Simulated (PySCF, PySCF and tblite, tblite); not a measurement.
# C8H4N2: telling isomers apart by computed NMR

Aim: see whether computed shieldings tell isomers of C8H4N2 apart.

Computed with tblite 0.8.0 (tight binding) and PySCF 2.14.0 (DFT, with response routines of our own); each step states its level. Atoms count from 0 throughout.

## 1. The molecule as given

14 atoms, charge 0, multiplicity 1; geometry from: MMFF94s geometry. This is the first candidate.

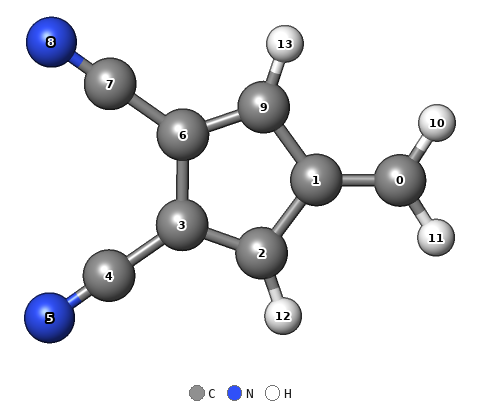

The starting geometry (carbon grey, nitrogen blue, hydrogen white), atoms numbered.

## 2. GFN2-xTB relaxation, isomer A, conformer 1

The job: settings as JSON, then the geometry in Å.

```
{"job": {"xc": "GFN2-xTB", "basis": "xTB", "kind": "relax"}, "charge": 0, "multiplicity": 1}
C     -2.431200    -0.625300     0.277500
C     -1.159700    -0.290100     0.121100
C     -0.063000    -1.217900    -0.151700
C      1.048300    -0.466600    -0.231000
C      2.344700    -0.975800    -0.476100
N      3.399300    -1.397100    -0.701300
C      0.720200     0.928300     0.012000
C      1.653300     1.997200     0.025600
N      2.402900     2.873200     0.029800
C     -0.607800     1.040600     0.233400
H     -3.199500     0.124600     0.490800
H     -2.781700    -1.653700     0.191700
H     -0.170300    -2.280300    -0.275200
H     -1.156200     1.942600     0.431200
```

On the command line:

```bash
$ OMP_NUM_THREADS=1 python ens_run.py task.json out
```

This one command runs the whole study; its stages follow in the order run.

Standard output:

```text
step      E/eV     max force
  0    -676.62995    1.460
  1    -676.63562    3.547
  2    -676.67001    1.766
  3    -676.69058    0.598
  4    -676.69567    0.227
  5    -676.69663    0.438
  6    -676.69888    0.171
  7    -676.69996    0.088
  8    -676.70028    0.060
  9    -676.70060    0.049
 10    -676.70097    0.056
 11    -676.70111    0.032
 12    -676.70111    0.032
 13    -676.70114    0.064
 14    -676.70123    0.037
 15    -676.70133    0.028
 16    -676.70140    0.041
 17    -676.70155    0.053
 18    -676.70167    0.138
 19    -676.70191    0.062
 20    -676.70210    0.053
 21    -676.70235    0.046
 22    -676.70247    0.042
 23    -676.70264    0.038
 24    -676.70276    0.031
 25    -676.70282    0.019
 26    -676.70285    0.013
 27    -676.70287    0.015
 28    -676.70289    0.011
 29    -676.70289    0.007
 30    -676.70289    0.004
 31    -676.70290    0.005
 32    -676.70290    0.005
 33    -676.70290    0.004
```

The energy fell by 0.073 eV, and the atoms moved 0.03 Å (root mean square).

## 3. Shieldings, isomer A, conformer 1: WP04/pcSseg-1 in methanol

The job: settings as JSON, then the geometry in Å.

```
{"job": {"xc": "WP04", "basis": "pcSseg-1", "solvent": "methanol", "kind": "nmr", "pop": true}, "charge": 0, "multiplicity": 1}
C     -2.470966    -0.629457     0.281796
C     -1.181673    -0.301299     0.133689
C     -0.076690    -1.207164    -0.152352
C      1.064411    -0.481561    -0.223914
C      2.362179    -0.949022    -0.480718
N      3.421963    -1.333009    -0.691892
C      0.730577     0.937766     0.016675
C      1.673262     1.977013     0.015936
N      2.441434     2.828556     0.015401
C     -0.603679     1.033075     0.227101
H     -3.219997     0.115362     0.492759
H     -2.805261    -1.649792     0.195223
H     -0.174537    -2.268321    -0.281323
H     -1.161701     1.927381     0.429452
```

Standard output:

```text
coarse grid: 13296 points
cycle   1  E = -426.1179418480  dE =  1.696e+00  |g| = 7.930e-01  |ddm| = 4.306e+00
cycle   2  E = -425.6524262094  dE =  4.655e-01  |g| = 1.633e+00  |ddm| = 2.365e+00
cycle   3  E = -426.2329741917  dE = -5.805e-01  |g| = 3.041e-01  |ddm| = 1.708e+00
cycle   4  E = -426.2558901468  dE = -2.292e-02  |g| = 6.547e-02  |ddm| = 2.978e-01
cycle   5  E = -426.2566132517  dE = -7.231e-04  |g| = 3.984e-02  |ddm| = 8.547e-02
cycle   6  E = -426.2570137815  dE = -4.005e-04  |g| = 7.539e-03  |ddm| = 3.268e-02
cycle   7  E = -426.2570290574  dE = -1.528e-05  |g| = 1.229e-03  |ddm| = 7.264e-03
cycle   8  E = -426.2570294393  dE = -3.819e-07  |g| = 2.220e-04  |ddm| = 1.328e-03
final grid: 133136 points
cycle   9  E = -426.3464771941  dE = -5.800e-05  |g| = 5.583e-03  |ddm| = 6.225e-02
cycle  10  E = -426.3464771710  dE =  2.306e-08  |g| = 5.593e-03  |ddm| = 1.244e-02
cycle  11  E = -426.3464847659  dE = -7.595e-06  |g| = 2.165e-03  |ddm| = 6.760e-03
cycle  12  E = -426.3464858060  dE = -1.040e-06  |g| = 5.317e-04  |ddm| = 2.008e-03
cycle  13  E = -426.3464858604  dE = -5.441e-08  |g| = 1.866e-04  |ddm| = 4.851e-04
cycle  14  E = -426.3464858667  dE = -6.228e-09  |g| = 1.036e-04  |ddm| = 2.081e-04
cycle  15  E = -426.3464858692  dE = -2.571e-09  |g| = 1.379e-05  |ddm| = 8.270e-05
cycle  16  E = -426.3464858692  dE = -6.366e-12  |g| = 1.247e-05  |ddm| = 1.768e-05
converged SCF energy = -426.3464858692

GIAO shielding tensors (ppm)
atom      isotropic    diamagn.    paramagn.     s11        s22        s33       span
  0 C       17.523     249.860    -232.338    -81.468    -20.570    154.606    236.074
  1 C       21.656     259.334    -237.678    -77.724     15.670    127.020    204.744
  2 C       25.199     247.214    -222.014    -83.820     22.508    136.910    220.730
  3 C       57.771     252.523    -194.752    -28.940     76.672    125.582    154.523
  4 C       55.800     260.601    -204.801    -63.111    -55.757    286.268    349.379
  5 N      -43.896     342.736    -386.632   -198.045   -156.871    223.228    421.273
  6 C       57.767     252.541    -194.774    -28.969     76.692    125.578    154.547
  7 C       55.797     260.600    -204.802    -63.112    -55.759    286.263    349.375
  8 N      -43.896     342.739    -386.634   -198.085   -156.839    223.236    421.321
  9 C       25.134     247.221    -222.087    -83.934     22.461    136.875    220.809
 10 H       24.678      28.102      -3.424     21.701     23.824     28.507      6.806
 11 H       24.677      28.098      -3.421     21.701     23.826     28.504      6.803
 12 H       24.570      31.877      -7.307     22.660     23.086     27.964      5.304
 13 H       24.569      31.885      -7.316     22.656     23.086     27.965      5.309
```

Run time: 29 s. Hardware: 1 thread of Arm Neoverse V2, shared host.

This run: HOMO -8.57 eV, LUMO -5.16 eV; dipole 11.92 D.

## 4. Single-point energy, isomer A, conformer 1: B3LYP/def2-SVP in methanol

Changed since step 3:

```diff
@@ -1,2 +1,2 @@
-{"job": {"xc": "WP04", "basis": "pcSseg-1", "solvent": "methanol", "kind": "nmr", "pop": true}, "charge": 0, "multiplicity": 1}
+{"job": {"xc": "B3LYP", "basis": "def2-SVP", "solvent": "methanol", "kind": "sp"}, "charge": 0, "multiplicity": 1}
 C     -2.470966    -0.629457     0.281796
```

Standard output:

```text
coarse grid: 13296 points
cycle   1  E = -416.2347962770  dE =  1.737e+00  |g| = 5.442e-01  |ddm| = 5.687e+00
cycle   2  E = -415.9926226952  dE =  2.422e-01  |g| = 1.175e+00  |ddm| = 1.722e+00
cycle   3  E = -416.3026421380  dE = -3.100e-01  |g| = 1.069e-01  |ddm| = 1.035e+00
cycle   4  E = -416.3053983426  dE = -2.756e-03  |g| = 4.437e-02  |ddm| = 1.794e-01
cycle   5  E = -416.3058255770  dE = -4.272e-04  |g| = 2.080e-02  |ddm| = 7.354e-02
cycle   6  E = -416.3059369202  dE = -1.113e-04  |g| = 3.166e-03  |ddm| = 2.275e-02
cycle   7  E = -416.3059395237  dE = -2.603e-06  |g| = 6.176e-04  |ddm| = 4.109e-03
final grid: 133136 points
cycle   8  E = -416.3841819554  dE = -3.642e-05  |g| = 3.791e-03  |ddm| = 7.058e-02
cycle   9  E = -416.3841809074  dE =  1.048e-06  |g| = 4.364e-03  |ddm| = 1.041e-02
cycle  10  E = -416.3841855892  dE = -4.682e-06  |g| = 1.670e-03  |ddm| = 5.824e-03
cycle  11  E = -416.3841861916  dE = -6.023e-07  |g| = 2.953e-04  |ddm| = 1.517e-03
cycle  12  E = -416.3841862109  dE = -1.936e-08  |g| = 8.719e-05  |ddm| = 4.368e-04
cycle  13  E = -416.3841862124  dE = -1.507e-09  |g| = 5.160e-05  |ddm| = 1.548e-04
cycle  14  E = -416.3841862131  dE = -6.651e-10  |g| = 7.208e-06  |ddm| = 6.047e-05
converged SCF energy = -416.3841862131
```

It took 11 s on 1 thread of Arm Neoverse V2, shared host.

This run: HOMO -7.05 eV, LUMO -3.12 eV; dipole 11.05 D.

## 5. Averages, isomer A: properties at WP04/pcSseg-1 in methanol

The job: settings as JSON, then the geometry in Å.

```
{"job": {"study": "conf", "smiles": "C=C1C=C(C#N)C(C#N)=C1", "search": {"seed": 5972, "n_embed": 45, "ff_keep": 10, "window": 2.5, "nmax": 3, "temps": [250, 298.15, 350], "t_ref": 298.15, "order": 0.001}, "level": {"nmr": {"xc": "WP04", "basis": "pcSseg-1", "solvent": "methanol"}, "sp": {"xc": "B3LYP", "basis": "def2-SVP", "solvent": "methanol"}}, "kind": "conf"}, "charge": 0, "multiplicity": 1}
C     -2.470966    -0.629457     0.281796
C     -1.181673    -0.301299     0.133689
C     -0.076690    -1.207164    -0.152352
C      1.064411    -0.481561    -0.223914
C      2.362179    -0.949022    -0.480718
N      3.421963    -1.333009    -0.691892
C      0.730577     0.937766     0.016675
C      1.673262     1.977013     0.015936
N      2.441434     2.828556     0.015401
C     -0.603679     1.033075     0.227101
H     -3.219997     0.115362     0.492759
H     -2.805261    -1.649792     0.195223
H     -0.174537    -2.268321    -0.281323
H     -1.161701     1.927381     0.429452
```

Standard output:

```text
conformer  sym    E(xTB)   E(DFT)   G(298.15 K)  weight  dipole/D
    1     C2v     0.000    0.000    0.000   1.0000   11.053

mean shielding (ppm) by class
class atoms           250 K   298.15 K      350 K
  0 C  0             17.523     17.523     17.523
  1 C  1             21.655     21.655     21.655
  2 C  2,9           25.167     25.167     25.167
  3 C  3,6           57.769     57.769     57.769
  4 C  4,7           55.799     55.799     55.799
  5 N  5,8          -43.896    -43.896    -43.896
  6 H  10,11         24.677     24.677     24.677
  7 H  12,13         24.569     24.569     24.569
```

The search (ETKDG and KDG, MMFF94s, GFN2-xTB) embedded 45 structures, kept 1 distinct ones after the force field and 1 after xTB; 1 was carried on (window 2.5 kcal/mol at the search's own energies). Energies: B3LYP/def2-SVP in methanol with D3(BJ).

The conformers at 298 K:

| no. | group | mirror pair | ΔE xTB | ΔE DFT | ΔG | weight (%) | μ (D) | A, B, C (GHz) |
| --- | --- | --- | --- | --- | --- | --- | --- | --- |
| 1 | C2v | no | 0.00 | 0.00 | 0.00 | 100.0 | 11.05 | 2.07, 1.16, 0.74 |

Energies in kcal/mol. ΔG holds xTB vibrations and rotation, symmetry numbers and mirror pairs.

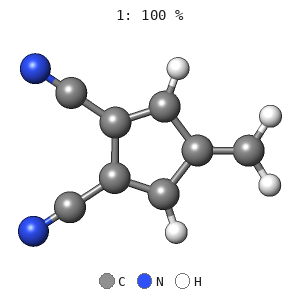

The one conformer.

Shifts against references run at the same level (1H TMS 31.98, 13C TMS 175.9 ppm of shielding), by class of atoms, at 298 K:

| atoms | environment | average |
| --- | --- | --- |
| C0 | terminal =CH2 carbon | 158.4 |
| C1 | fully substituted alkene carbon | 154.3 |
| C2, C9 | alkene CH | 150.8 |
| C4, C7 | nitrile carbon | 120.1 |
| C3, C6 | fully substituted alkene carbon | 118.2 |
| H12, H13 | hydrogen on an alkene CH | 7.41 |
| H10, H11 | hydrogen on a terminal =CH2 carbon | 7.30 |
| N5, N8 | nitrile nitrogen | -43.9 (σ) |

Effective distances for nuclear Overhauser effects, ⟨r⁻⁶⟩^(−1/6) over all pairs of two classes (Å): H10···H12 3.02.

## 6. GFN2-xTB relaxation, isomer B, conformer 1

The job: settings as JSON, then the geometry in Å.

```
{"job": {"xc": "GFN2-xTB", "basis": "xTB", "kind": "relax"}, "charge": 0, "multiplicity": 1}
C     -0.043500    -1.905400    -0.258300
C     -0.021000    -0.570400    -0.088800
C     -1.145100     0.292000     0.204900
C     -2.507800    -0.085000     0.329700
N     -3.619200    -0.409300     0.458500
C     -0.682800     1.547900     0.305000
C      0.761300     1.540100     0.099800
C      1.175100     0.281600    -0.123800
C      2.504900    -0.136200    -0.370900
N      3.589200    -0.466900    -0.567500
H      0.841900    -2.482600    -0.465300
H     -0.983800    -2.469200    -0.203000
H     -1.256100     2.443100     0.521800
H      1.386200     2.419700     0.135600
```

Standard output:

```text
step      E/eV     max force
  0    -676.72790    2.192
  1    -676.70486    5.587
  2    -676.78562    1.716
  3    -676.80671    0.913
  4    -676.82040    0.271
  5    -676.82354    0.355
  6    -676.82702    0.644
  7    -676.82998    0.224
  8    -676.83070    0.082
  9    -676.83099    0.053
 10    -676.83152    0.121
 11    -676.83186    0.107
 12    -676.83234    0.074
 13    -676.83296    0.091
 14    -676.83369    0.128
 15    -676.83432    0.105
 16    -676.83483    0.075
 17    -676.83538    0.079
 18    -676.83611    0.132
 19    -676.83681    0.107
 20    -676.83713    0.048
 21    -676.83723    0.025
 22    -676.83723    0.025
 23    -676.83725    0.025
 24    -676.83727    0.084
 25    -676.83731    0.027
 26    -676.83732    0.008
 27    -676.83732    0.005
 28    -676.83733    0.009
 29    -676.83733    0.024
 30    -676.83733    0.007
 31    -676.83734    0.006
 32    -676.83734    0.003
```

The energy fell by 0.109 eV, and the atoms moved 0.05 Å (root mean square).

## 7. Shieldings, isomer B, conformer 1: WP04/pcSseg-1 in methanol

The job: settings as JSON, then the geometry in Å.

```
{"job": {"xc": "WP04", "basis": "pcSseg-1", "solvent": "methanol", "kind": "nmr", "pop": false}, "charge": 0, "multiplicity": 1}
C     -0.052130    -1.900580    -0.257768
C     -0.016080    -0.578673    -0.078369
C     -1.145366     0.318068     0.204430
C     -2.468627    -0.116945     0.330419
N     -3.548771    -0.492939     0.430403
C     -0.667383     1.589809     0.312204
C      0.753875     1.577817     0.111048
C      1.161972     0.298635    -0.122490
C      2.460881    -0.157811    -0.369094
N      3.520235    -0.550183    -0.573610
H      0.845341    -2.461573    -0.462962
H     -0.979481    -2.447695    -0.203609
H     -1.246965     2.472062     0.514391
H      1.381819     2.449536     0.142842
```

Standard output:

```text
coarse grid: 13296 points
cycle   1  E = -426.1266445502  dE =  1.696e+00  |g| = 7.773e-01  |ddm| = 4.353e+00
cycle   2  E = -425.7148185808  dE =  4.118e-01  |g| = 1.547e+00  |ddm| = 2.285e+00
cycle   3  E = -426.2381508788  dE = -5.233e-01  |g| = 2.977e-01  |ddm| = 1.647e+00
cycle   4  E = -426.2601523739  dE = -2.200e-02  |g| = 5.418e-02  |ddm| = 2.891e-01
cycle   5  E = -426.2605102840  dE = -3.579e-04  |g| = 3.944e-02  |ddm| = 7.805e-02
cycle   6  E = -426.2608962055  dE = -3.859e-04  |g| = 9.413e-03  |ddm| = 3.409e-02
cycle   7  E = -426.2609206362  dE = -2.443e-05  |g| = 2.009e-03  |ddm| = 9.261e-03
cycle   8  E = -426.2609214355  dE = -7.992e-07  |g| = 9.234e-04  |ddm| = 2.316e-03
final grid: 133136 points
cycle   9  E = -426.3495748515  dE = -5.752e-05  |g| = 6.864e-03  |ddm| = 6.992e-02
cycle  10  E = -426.3495693595  dE =  5.492e-06  |g| = 8.205e-03  |ddm| = 1.348e-02
cycle  11  E = -426.3495860329  dE = -1.667e-05  |g| = 2.652e-03  |ddm| = 8.236e-03
cycle  12  E = -426.3495876047  dE = -1.572e-06  |g| = 6.393e-04  |ddm| = 2.459e-03
cycle  13  E = -426.3495876914  dE = -8.669e-08  |g| = 2.191e-04  |ddm| = 5.995e-04
cycle  14  E = -426.3495877008  dE = -9.313e-09  |g| = 1.028e-04  |ddm| = 2.571e-04
cycle  15  E = -426.3495877033  dE = -2.572e-09  |g| = 2.397e-05  |ddm| = 1.006e-04
cycle  16  E = -426.3495877035  dE = -1.284e-10  |g| = 1.074e-05  |ddm| = 2.584e-05
converged SCF energy = -426.3495877035

GIAO shielding tensors (ppm)
atom      isotropic    diamagn.    paramagn.     s11        s22        s33       span
  0 C       29.208     254.500    -225.292    -68.206     -4.455    160.286    228.492
  1 C       19.145     255.123    -235.978    -77.993     15.108    120.319    198.312
  2 C       61.086     255.617    -194.531    -22.685     73.824    132.120    154.805
  3 C       55.570     261.343    -205.773    -62.919    -55.800    285.429    348.348
  4 N      -44.227     343.357    -387.584   -203.850   -150.449    221.619    425.469
  5 C       19.798     246.918    -227.120    -82.045      4.368    137.070    219.115
  6 C       19.785     246.932    -227.148    -82.120      4.418    137.056    219.176
  7 C       61.015     255.613    -194.597    -22.782     73.767    132.061    154.843
  8 C       55.573     261.344    -205.771    -62.917    -55.793    285.428    348.345
  9 N      -44.217     343.358    -387.575   -203.834   -150.455    221.637    425.471
 10 H       24.762      29.786      -5.024     22.468     23.229     28.591      6.123
 11 H       24.761      29.783      -5.023     22.469     23.228     28.585      6.117
 12 H       24.378      29.801      -5.423     22.590     22.973     27.570      4.980
 13 H       24.377      29.802      -5.426     22.585     22.973     27.572      4.987
```

It took 27 s on 1 thread of Arm Neoverse V2, shared host.

In short: HOMO -8.54 eV, LUMO -5.33 eV; dipole 2.18 D.

## 8. Single-point energy, isomer B, conformer 1: B3LYP/def2-SVP in methanol

Changed since step 7:

```diff
@@ -1,2 +1,2 @@
-{"job": {"xc": "WP04", "basis": "pcSseg-1", "solvent": "methanol", "kind": "nmr", "pop": false}, "charge": 0, "multiplicity": 1}
+{"job": {"xc": "B3LYP", "basis": "def2-SVP", "solvent": "methanol", "kind": "sp"}, "charge": 0, "multiplicity": 1}
 C     -0.052130    -1.900580    -0.257768
```

Standard output:

```text
coarse grid: 13296 points
cycle   1  E = -416.2430478987  dE =  1.739e+00  |g| = 5.266e-01  |ddm| = 5.446e+00
cycle   2  E = -416.0331788395  dE =  2.099e-01  |g| = 1.102e+00  |ddm| = 1.488e+00
cycle   3  E = -416.3073334064  dE = -2.742e-01  |g| = 1.014e-01  |ddm| = 9.162e-01
cycle   4  E = -416.3098850884  dE = -2.552e-03  |g| = 3.802e-02  |ddm| = 1.707e-01
cycle   5  E = -416.3101656648  dE = -2.806e-04  |g| = 2.082e-02  |ddm| = 7.173e-02
cycle   6  E = -416.3102784243  dE = -1.128e-04  |g| = 3.702e-03  |ddm| = 2.456e-02
cycle   7  E = -416.3102822096  dE = -3.785e-06  |g| = 8.505e-04  |ddm| = 5.169e-03
final grid: 133136 points
cycle   8  E = -416.3878921672  dE = -3.718e-05  |g| = 4.266e-03  |ddm| = 6.264e-02
cycle   9  E = -416.3878900072  dE =  2.160e-06  |g| = 5.181e-03  |ddm| = 1.316e-02
cycle  10  E = -416.3878969530  dE = -6.946e-06  |g| = 1.710e-03  |ddm| = 7.498e-03
cycle  11  E = -416.3878975836  dE = -6.307e-07  |g| = 3.268e-04  |ddm| = 1.536e-03
cycle  12  E = -416.3878976059  dE = -2.228e-08  |g| = 1.035e-04  |ddm| = 3.896e-04
cycle  13  E = -416.3878976081  dE = -2.175e-09  |g| = 5.434e-05  |ddm| = 1.764e-04
cycle  14  E = -416.3878976089  dE = -8.075e-10  |g| = 8.978e-06  |ddm| = 7.143e-05
converged SCF energy = -416.3878976089
```

Run time: 11 s. Hardware: 1 thread of Arm Neoverse V2, shared host.

Key values: HOMO -6.97 eV, LUMO -3.28 eV; dipole 1.99 D.

## 9. The ensemble, isomer B: properties at WP04/pcSseg-1 in methanol

The job: settings as JSON, then the geometry in Å.

```
{"job": {"study": "conf", "smiles": "C=C1C(C#N)=CC=C1C#N", "search": {"seed": 5972, "n_embed": 45, "ff_keep": 10, "window": 2.5, "nmax": 3, "temps": [250, 298.15, 350], "t_ref": 298.15, "order": 0.001}, "level": {"nmr": {"xc": "WP04", "basis": "pcSseg-1", "solvent": "methanol"}, "sp": {"xc": "B3LYP", "basis": "def2-SVP", "solvent": "methanol"}}, "kind": "conf"}, "charge": 0, "multiplicity": 1}
C     -0.052130    -1.900580    -0.257768
C     -0.016080    -0.578673    -0.078369
C     -1.145366     0.318068     0.204430
C     -2.468627    -0.116945     0.330419
N     -3.548771    -0.492939     0.430403
C     -0.667383     1.589809     0.312204
C      0.753875     1.577817     0.111048
C      1.161972     0.298635    -0.122490
C      2.460881    -0.157811    -0.369094
N      3.520235    -0.550183    -0.573610
H      0.845341    -2.461573    -0.462962
H     -0.979481    -2.447695    -0.203609
H     -1.246965     2.472062     0.514391
H      1.381819     2.449536     0.142842
```

Standard output:

```text
conformer  sym    E(xTB)   E(DFT)   G(298.15 K)  weight  dipole/D
    1     C2v     0.000    0.000    0.000   1.0000    1.988

mean shielding (ppm) by class
class atoms           250 K   298.15 K      350 K
  0 C  0             29.208     29.208     29.208
  1 C  1             19.145     19.145     19.145
  2 C  2,7           61.051     61.051     61.051
  3 C  3,8           55.571     55.571     55.571
  4 N  4,9          -44.222    -44.222    -44.222
  5 C  5,6           19.791     19.791     19.791
  6 H  10,11         24.762     24.762     24.762
  7 H  12,13         24.377     24.377     24.377
```

The search (ETKDG and KDG, MMFF94s, GFN2-xTB) embedded 45 structures, kept 1 distinct ones after the force field and 1 after xTB; 1 was carried on (window 2.5 kcal/mol at the search's own energies). Energies: B3LYP/def2-SVP in methanol with D3(BJ).

The conformers at 298 K:

| no. | group | mirror pair | ΔE xTB | ΔE DFT | ΔG | weight (%) | μ (D) | A, B, C (GHz) |
| --- | --- | --- | --- | --- | --- | --- | --- | --- |
| 1 | C2v | no | 0.00 | 0.00 | 0.00 | 100.0 | 1.99 | 3.49, 0.91, 0.72 |

Energies in kcal/mol. ΔG holds xTB vibrations and rotation, symmetry numbers and mirror pairs.

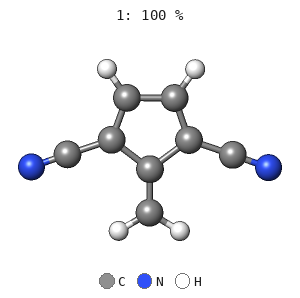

The one conformer.

Shifts against references run at the same level (1H TMS 31.98, 13C TMS 175.9 ppm of shielding), by class of atoms, at 298 K:

| atoms | environment | average |
| --- | --- | --- |
| C1 | fully substituted alkene carbon | 156.8 |
| C5, C6 | alkene CH | 156.1 |
| C0 | terminal =CH2 carbon | 146.7 |
| C3, C8 | nitrile carbon | 120.4 |
| C2, C7 | fully substituted alkene carbon | 114.9 |
| H12, H13 | hydrogen on an alkene CH | 7.60 |
| H10, H11 | hydrogen on a terminal =CH2 carbon | 7.21 |
| N4, N9 | nitrile nitrogen | -44.2 (σ) |

(Continued in part 2 of 4.)
